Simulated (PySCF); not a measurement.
# One shape, several levels: BH3S2 (SMILES SBS)

Aim: a comparison of 3 runs (MP2/LANL08, CCSD/pob-TZVP, CCSD/6-311+G*) of BH3S2. Input form: a Python script.

Program for the calculation: PySCF 2.14.0.

7 further runs of the same task are left out: 1 that didn't finish, 6 set aside as unsound or not needed.

## (1) The structure to begin with

The species is BH3S2 (6 atoms), meant as a singlet with charge 0. As SMILES, `SBS`. The shape is that of a PBE0-D4/def2-TZVP optimisation. This is one conformer, not always the lowest.

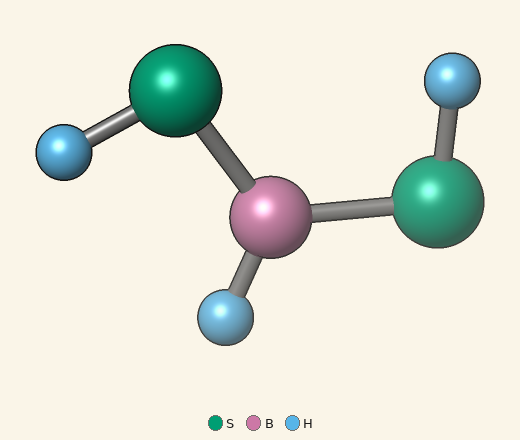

Viewed from a chosen angle; sulfur teal, boron pink, hydrogen blue.

## (2) The energy at MP2/LANL08 (core potential) (run 1)

Input file job.py:

```python
# SBS
from pyscf import gto, scf, mp

system = gto.M(
    atom='''
S     -1.549386    -1.143662    -2.865770
B      0.172721    -0.857180     0.016819
S      0.629468     2.106667     1.568095
H     -2.164870     1.300321    -3.202330
H      1.011948    -2.763158     0.864550
H      1.979677     1.236070     3.531520
''',
    unit='bohr',
    ecp={'S': 'lanl08'},
    verbose=3,
    max_memory=1860,
    basis={'default': 'lanl08', 'B': '6-311g**', 'H': '6-311g**'},
    charge=0,
)

mf = scf.RHF(system)
mf.kernel()

pt = mp.MP2(mf, frozen=1).run()
energy = pt.e_tot
print('E(%s) = %.9f' % ('MP2', energy))
```

Started as:

```bash
$ OMP_NUM_THREADS=1 python job.py
```

The log of the run:

```text
converged SCF energy = -46.2871155711233
E(RMP2) = -46.5153718045963  E_corr = -0.228256233473025
E(SCS-RMP2) = -46.5200119544425  E_corr = -0.232896383319266
E(MP2) = -46.515371805
```

It took 0.8 s on 1 thread of Arm Neoverse V2, shared host; peak memory 0.14 GiB.

## (3) The energy at CCSD/pob-TZVP (run 2)

Input file calc.py:

```python
from pyscf import gto, scf, cc

molecule = gto.M(
    atom=[
    ('S', (-0.819900, -0.605200, -1.516500)),
    ('B', (0.091400, -0.453600, 0.008900)),
    ('S', (0.333100, 1.114800, 0.829800)),
    ('H', (-1.145600, 0.688100, -1.694600)),
    ('H', (0.535500, -1.462200, 0.457500)),
    ('H', (1.047600, 0.654100, 1.868800)),
],
    basis='pob-tzvp',
    verbose=4,
    charge=0,
    max_memory=1860,
)

mf = scf.RHF(molecule)
mf.DIIS = scf.ADIIS
mf.kernel()

mycc = cc.CCSD(mf, frozen=11)
mycc.kernel()
e_tot = mycc.e_tot
print('Final energy', e_tot)
mf.analyze()
```

Started as:

```bash
$ OMP_NUM_THREADS=1 python calc.py
```

The log of the run:

```text
PySCF version 2.14.0

[... 102 lines left out ...]
DFT Exchange-Correlation Energy =      -54.981156534526974
[... 17 lines left out ...]
MO #16  energy= -0.536677097029774 occ= 2
[... 15 lines left out ...]
MO #32  energy= 0.482060902696472  occ= 0
[... 15 lines left out ...]
MO #48  energy= 1.23902995748842   occ= 0
[... 15 lines left out ...]
MO #64  energy= 2.6654750555491    occ= 0
[... 15 lines left out ...]
MO #80  energy= 17.039027583877    occ= 0
[... 89 lines left out ...]
Dipole moment(X, Y, Z, Debye):  0.53087,  0.09077,  0.88983
```

Wall time 6.6 s (1 thread of Arm Neoverse V2, shared host); peak memory 0.27 GiB.

## (4) A single-point energy at CCSD/6-311+G(d) (run 3)

Input file run.py:

```python
from pyscf import gto, cc

molecule = gto.M(
    atom=[
    ('S', (-0.819900, -0.605200, -1.516500)),
    ('B', (0.091400, -0.453600, 0.008900)),
    ('S', (0.333100, 1.114800, 0.829800)),
    ('H', (-1.145600, 0.688100, -1.694600)),
    ('H', (0.535500, -1.462200, 0.457500)),
    ('H', (1.047600, 0.654100, 1.868800)),
],
    max_memory=1860,
    verbose=4,
    basis='6-311+g*',
    spin=0,
)

hf = molecule.RHF()
hf.kernel()

mycc = cc.CCSD(hf, frozen=11)
mycc.kernel()
energy = mycc.e_tot
print(f'total energy: {energy:.8f} hartree')
dip = hf.dip_moment()
pop, q = hf.mulliken_pop()
```

Started as:

```bash
$ OMP_NUM_THREADS=1 python run.py
```

The log of the run:

```text
PySCF version 2.14.0

[... 60 lines left out ...]
converged SCF energy = -821.554420616923
[... 12 lines left out ...]
Init t2, MP2 energy = -821.893984868144  E_corr(MP2) -0.339564251221833
[... 11 lines left out ...]
CCSD converged
[... 1 line left out ...]
total energy: -821.93532513 hartree
Dipole moment(X, Y, Z, Debye):  0.50666,  0.22342,  0.88663
[... 98 lines left out ...]
charge of    5H =      0.12401
```

Wall time 11 s (1 thread of Arm Neoverse V2, shared host); peak memory 0.4 GiB.

## (5) The series

```
run                        level  light atom basis  core potential  energy (Eh)  dipole moment (D) of the reference  HOMO energy (eV)  LUMO energy (eV)  wall time
  1  MP2/LANL08 (core potential)          6-311g**          lanl08   -46.515372                                1.29            -10.28              2.88      0.8 s
  2                CCSD/pob-TZVP                 –               –  -821.637418                                1.04             -9.84              4.57      6.6 s
  3                CCSD/6-311+G*                 –               –  -821.935325                                1.05            -10.23              1.30       11 s
```

## (6) Summary of results

```
                                           quantity          value
                                run 3: total energy  -821.93533 Eh
        run 3: dipole moment (Hartree–Fock density)         1.05 D
         run 3: HOMO energy (Hartree–Fock orbitals)      -10.23 eV
         run 3: LUMO energy (Hartree–Fock orbitals)        1.30 eV
       run 3: HOMO–LUMO gap (Hartree–Fock orbitals)       11.54 eV
run 3: correlation energy (11 core orbitals frozen)     -380.9 mEh
                               run 3: T1 diagnostic          0.016
```

What this shows: Some runs of one species differ in core potentials or relativity; totals across that change don't compare. All runs together took 19 s, the longest 11 s.
